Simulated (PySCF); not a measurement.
C₃H₈O₃Si₂, SMILES O=C(O)[Si@@H]1CC[SiH2]O1, geometry in Å:

```xyz
16

O      3.1394    -1.3189     1.0332
C      2.3488    -0.6120     0.4612
O      2.7171     0.1996    -0.5335
Si     0.4774    -0.5353     0.8311
C     -0.6200    -0.9336    -0.6771
C     -1.8430    -0.0089    -0.5731
Si    -1.2709     1.6152     0.2509
O      0.0491     1.0251     1.0412
H      3.6771     0.1478    -0.6893
H      0.1796    -1.2671     2.0582
H     -0.0730    -0.7008    -1.5940
H     -0.9268    -1.9764    -0.7507
H     -2.5902    -0.4842     0.0658
H     -2.3120     0.1232    -1.5478
H     -0.7889     2.6339    -0.6749
H     -2.1714     2.1017     1.2875
```

Vertical TDDFT excitations, CAM-B3LYP/def2-SVPD in PySCF 2.14.0, at a GFN2-xTB geometry (no frequency check), gas phase.

### What does its absorption spectrum look like?

The lowest singlet lies at 4.91 eV (252 nm, f = 0.003); the brightest of the first 8 is S3 at 7.18 eV (173 nm), f = 0.070, mainly HOMO → LUMO+1 (61 %). No singlet lies below 3.1 eV (beyond 400 nm), so at this level no vertical transition falls in the visible.


| state | E (eV) | λ (nm) | f | main character |
| --- | --- | --- | --- | --- |
| S1 | 4.91 | 252 | 0.003 | HOMO → LUMO (86 %) |
| S2 | 6.93 | 179 | 0.052 | HOMO−1 → LUMO (75 %) |
| S3 | 7.18 | 173 | 0.070 | HOMO → LUMO+1 (61 %) |
| S4 | 7.46 | 166 | 0.009 | HOMO−3 → LUMO (28 %) |
| S5 | 7.49 | 166 | 0.016 | HOMO−2 → LUMO (28 %) |
| S6 | 7.71 | 161 | 0.004 | HOMO−1 → LUMO+1 (30 %) |
| S7 | 7.78 | 159 | 0.004 | HOMO−1 → LUMO+2 (39 %) |
| S8 | 7.81 | 159 | 0.021 | HOMO → LUMO+5 (25 %) |

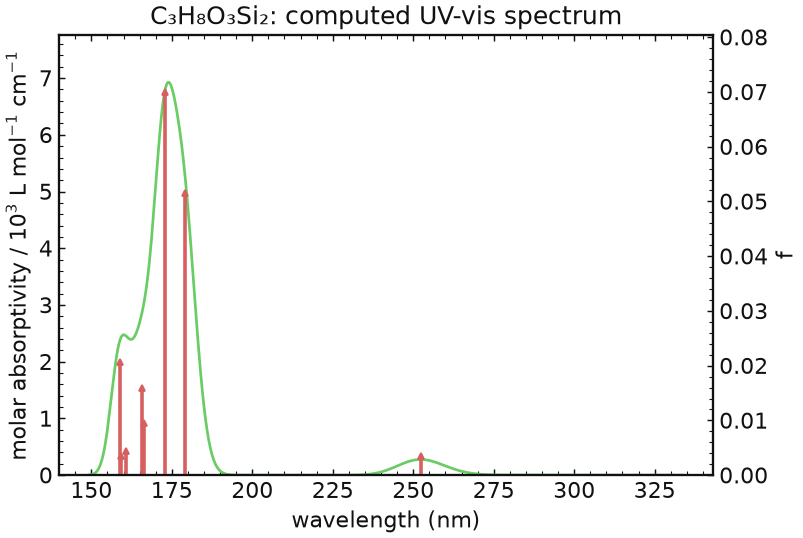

Only the first 8 singlet excitations are included; each is broadened by a Gaussian of 1/e half-width 0.20 eV. Sticks give oscillator strengths (right axis).

Known limits of this run: the tight-binding geometry is rougher than a DFT one and adds to the error; one conformer of a flexible molecule; core orbitals are frozen in the response.

Time and hardware: the TDDFT CAM-B3LYP/def2-SVPD run behind this (16 atoms in its input) needed 74 s on one thread of Arm Neoverse V2, with a peak memory of 1.2 GiB. The host was shared, so the time is rough.
